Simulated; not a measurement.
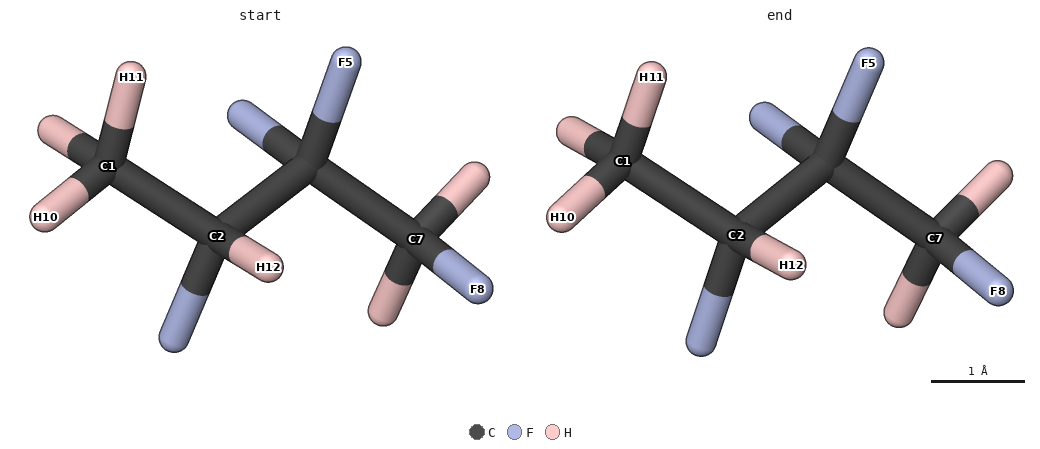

The structure of C₄H₆F₄ (coarse preliminary run) before (left) and after (right) a relaxation, at one scale.

Style: stick. Shown at a tilt.

The start comes from a force field.

Method: RKS PBE-D4/def2-SVP.

Input
```yaml
crystal:
  periodic: [false, false, false]
  atoms:
    - {symbol: C, position_ang: [-1.749900, -0.453900, -0.610100]}
    - {symbol: C, position_ang: [-0.308900, -0.583300, -0.404100]}
    - {symbol: F, position_ang: [0.264800, -0.598000, -1.641900]}
    - {symbol: C, position_ang: [0.359000, 0.552000, 0.438100]}
    - {symbol: F, position_ang: [-0.292800, 0.534100, 1.656100]}
    - {symbol: F, position_ang: [-0.005300, 1.768000, -0.110500]}
    - {symbol: C, position_ang: [1.815400, 0.418200, 0.593700]}
    - {symbol: F, position_ang: [2.152700, -0.783200, 1.102100]}
    - {symbol: H, position_ang: [-2.005800, 0.539700, -1.114500]}
    - {symbol: H, position_ang: [-2.180900, -1.224600, -1.217400]}
    - {symbol: H, position_ang: [-2.353800, -0.402600, 0.347500]}
    - {symbol: H, position_ang: [-0.102800, -1.542600, 0.087800]}
    - {symbol: H, position_ang: [2.122500, 1.207300, 1.256100]}
    - {symbol: H, position_ang: [2.273000, 0.539600, -0.354000]}
basis:
  gaussian: {orbitals: def2-SVP}
hamiltonian: {xc: pbe, dispersion: d4}
relax: {f_tol: 0.03, max_steps: 200}
```

Command:
```bash
dft run in.yaml --threads 2 --pin off --events-out ev --progress --plain --max-ram 32768MiB --backend cpu
```

> What changed between the two?

Over 4 geometry steps the energy falls by 0.399 eV. The largest force component goes from 3.3 to 0.01 eV/Å. F3 moves most after the best rigid fit: 0.088 Å. Largest moves by element: F 0.088 Å, C 0.079 Å, H 0.073 Å. Near-neighbour distances that change, for instance: C4–C7 1.471 → 1.525 Å, C1–C2 1.461 → 1.515 Å, C7–H14 1.059 → 1.110 Å, C1–H9 1.143 → 1.107 Å. Bond angles that change, for instance: H9–C1–H11 102.4° → 108.8°, F6–C4–C7 112.5° → 106.9°, C2–C1–H10 114.4° → 109.9°. The run took roughly 29 core-seconds on a shared host.

Hardware used: 2 threads of AMD EPYC 7R13. The machine was shared with other jobs. The program was a development build.
